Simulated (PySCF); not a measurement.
Run report: C$_{3}$H$_{5}$NO$_{2}$Si, excited-state calculation

System: C$_{3}$H$_{5}$NO$_{2}$Si.
Method: TDDFT B3LYP/def2-SVPD, vertical, gas phase, core orbitals frozen in the response (PySCF 2.14.0).

The geometry comes from this level: GFN2-xTB. It belongs to a series of runs on one base structure; here: B3LYP/def2-SVPD; 25 states.

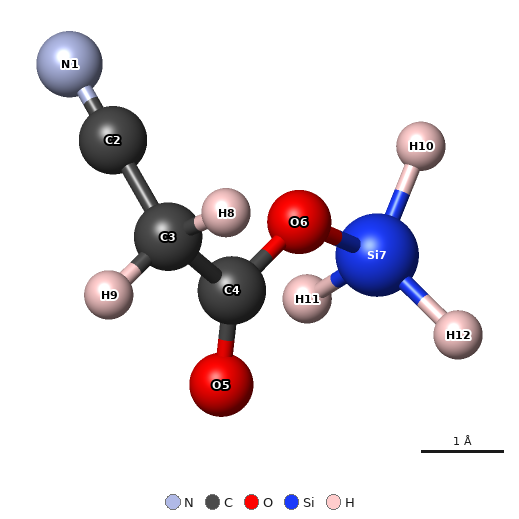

*The structure (ball-and-stick view, seen at a tilt; atoms are numbered from 1 in the order of the input).*

### Key numbers

```json
{"quantity": "outcome", "value": "converged"}
{"quantity": "total energy", "value": "−611.746535 hartree"}
{"quantity": "HOMO", "value": "−8.55 eV"}
{"quantity": "LUMO", "value": "−1.10 eV"}
{"quantity": "dipole moment", "value": "3.06 D"}
{"quantity": "mean polarisability", "value": "69.67 a.u."}
{"quantity": "lowest excitation", "value": "5.70 eV"}
{"quantity": "hardware", "value": "1 CPU thread, shared host"}
{"quantity": "wall time", "value": "65 s"}
{"quantity": "peak memory", "value": "0.8 GiB"}
```

### Notes

Settings chosen away from the usual ones: B3LYP/def2-SVPD; 25 states.

### The input
```
{"job": {"kind": "uv", "xc": "B3LYP", "basis": "def2-SVPD", "nstates": 25, "ntriplets": 0, "tda": false}, "charge": 0, "multiplicity": 1}
N     -2.062984     1.505639     1.806776
C     -1.937091     0.752477     0.957605
C     -1.758248    -0.186630    -0.119483
C     -0.326276    -0.101429    -0.646112
O     -0.057213     0.082068    -1.799358
O      0.567636    -0.257437     0.304084
Si     2.218582    -0.164827     0.053595
H     -1.932687    -1.197582     0.259932
H     -2.457645     0.030754    -0.929913
H      2.621337    -0.270896     1.446380
H      2.526086     1.108644    -0.581785
H      2.599700    -1.301466    -0.777746
```

The first line tells a small driver script what to run in PySCF; the rest is the geometry in Å.

Run as:
```bash
OMP_NUM_THREADS=1 python <driver script> task.json out
```

### Output
```
coarse grid: 11216 points
cycle   1  E = -611.4313341825  dE =  1.115e+00  |g| = 1.042e+00  |ddm| = 4.947e+00
cycle   2  E = -610.7234785948  dE =  7.079e-01  |g| = 2.150e+00  |ddm| = 4.233e+00
cycle   3  E = -611.6212144560  dE = -8.977e-01  |g| = 3.505e-01  |ddm| = 3.151e+00
cycle   4  E = -611.6434431670  dE = -2.223e-02  |g| = 1.170e-01  |ddm| = 4.376e-01
cycle   5  E = -611.6459441946  dE = -2.501e-03  |g| = 2.871e-02  |ddm| = 1.495e-01
cycle   6  E = -611.6461140197  dE = -1.698e-04  |g| = 1.106e-02  |ddm| = 4.896e-02
cycle   7  E = -611.6461357048  dE = -2.169e-05  |g| = 4.095e-03  |ddm| = 1.425e-02
cycle   8  E = -611.6461391267  dE = -3.422e-06  |g| = 5.961e-04  |ddm| = 5.016e-03
final grid: 105824 points
cycle   9  E = -611.7465312172  dE = -2.431e-05  |g| = 4.027e-03  |ddm| = 9.360e-02
cycle  10  E = -611.7465253127  dE =  5.905e-06  |g| = 6.822e-03  |ddm| = 1.365e-02
cycle  11  E = -611.7465343871  dE = -9.074e-06  |g| = 1.583e-03  |ddm| = 8.444e-03
cycle  12  E = -611.7465348790  dE = -4.918e-07  |g| = 3.150e-04  |ddm| = 1.936e-03
cycle  13  E = -611.7465348960  dE = -1.706e-08  |g| = 1.241e-04  |ddm| = 4.303e-04
cycle  14  E = -611.7465348984  dE = -2.418e-09  |g| = 6.563e-05  |ddm| = 2.037e-04
cycle  15  E = -611.7465348993  dE = -8.862e-10  |g| = 1.509e-05  |ddm| = 7.904e-05
```

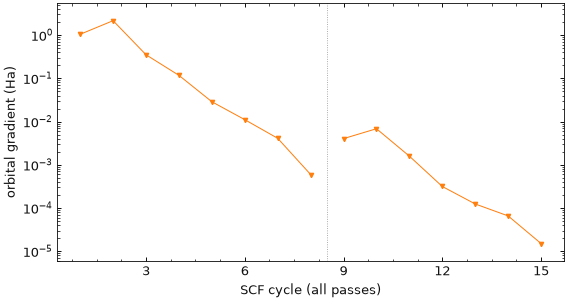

*Convergence of the self-consistent field: orbital gradient against the SCF cycle. The dotted line marks the change from a coarse to the final integration grid.*

The first 8 cycles use a coarse grid, the final grid takes over at cycle 9, and the field converges after 15 cycles in all.

```
converged SCF energy = -611.7465348993

Static polarisability (au): isotropic 69.667, principal 58.045 71.686 79.270

Singlet excitations
state   eV       nm        f      main configurations
  1   5.7000    217.5   0.00346   H->L 0.94
  2   7.0634    175.5   0.01793   H->L+1 0.93
  3   7.3530    168.6   0.00780   H-2->L 0.56, H-1->L 0.31
  4   7.5256    164.7   0.01686   H-3->L 0.79
  5   7.6282    162.5   0.01702   H->L+2 0.39, H->L+3 0.20, H-1->L 0.20
  6   7.7500    160.0   0.07446   H-1->L 0.22, H->L+2 0.20, H-2->L 0.14
  7   7.7897    159.2   0.01969   H->L+3 0.36, H-1->L+1 0.18, H-2->L 0.12
  8   7.7982    159.0   0.01096   H-1->L+1 0.67, H->L+3 0.11, H-2->L+1 0.09
  9   7.9619    155.7   0.01635   H-4->L 0.66, H->L+2 0.12, H->L+3 0.10
 10   8.1664    151.8   0.00457   H->L+4 0.27, H->L+5 0.14, H-2->L+1 0.11
 11   8.1932    151.3   0.02310   H-3->L+1 0.36, H->L+4 0.22, H-4->L+1 0.17
 12   8.3011    149.4   0.00493   H-5->L 0.71, H->L+4 0.09, H->L+5 0.08
 13   8.3151    149.1   0.00344   H-2->L+1 0.35, H-5->L 0.17, H-3->L+1 0.13
 14   8.3437    148.6   0.00054   H->L+5 0.28, H-2->L+3 0.21, H-2->L+5 0.08
 15   8.3640    148.2   0.00100   H-2->L+1 0.23, H-2->L+5 0.14, H->L+5 0.12
 16   8.5424    145.1   0.01171   H-4->L+1 0.36, H-3->L+1 0.16, H-3->L+2 0.08
 17   8.5965    144.2   0.00551   H-3->L+3 0.32, H-4->L+3 0.12
 18   8.6737    142.9   0.04047   H->L+6 0.13, H->L+7 0.12, H->L+5 0.12
 19   8.6985    142.5   0.02594   H-1->L+2 0.64, H-2->L+2 0.11
 20   8.7362    141.9   0.00988   H->L+6 0.43, H->L+7 0.17, H-4->L+1 0.10
 21   8.8007    140.9   0.00365   H->L+7 0.51, H->L+6 0.38
 22   8.8237    140.5   0.00063   H-7->L 0.70
 23   8.9580    138.4   0.03875   H-6->L 0.28, H-5->L+1 0.14, H-1->L+3 0.12
 24   8.9704    138.2   0.02150   H-5->L+1 0.42, H-6->L+1 0.28, H-6->L 0.10
 25   9.0622    136.8   0.00509   H-6->L+1 0.42, H-5->L+1 0.26, H-1->L+3 0.12
```

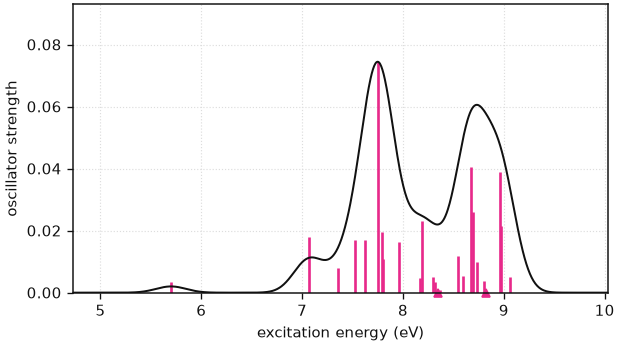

*Computed excitations as sticks (degenerate states added up, dark ones marked on the axis), with a Gaussian envelope of 0.35 eV full width at half maximum, scaled to the tallest.*

Of the 25 states the lowest lies at 5.70 eV (f = 0.003); the strongest line is at 7.75 eV, or 160 nm (f = 0.074).

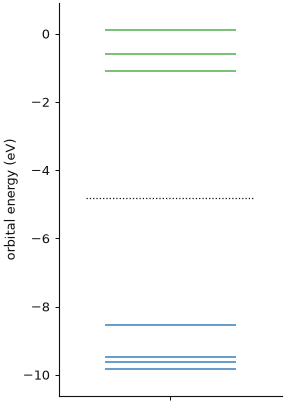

*Orbital energies near the frontier; the dotted line parts filled from empty levels, and levels within 0.02 eV of each other stand side by side.*

Highest filled −8.55 eV, lowest empty −1.10 eV, 7.45 eV apart.

Hardware: one thread of Arm Neoverse N1. The machine was shared with other jobs.
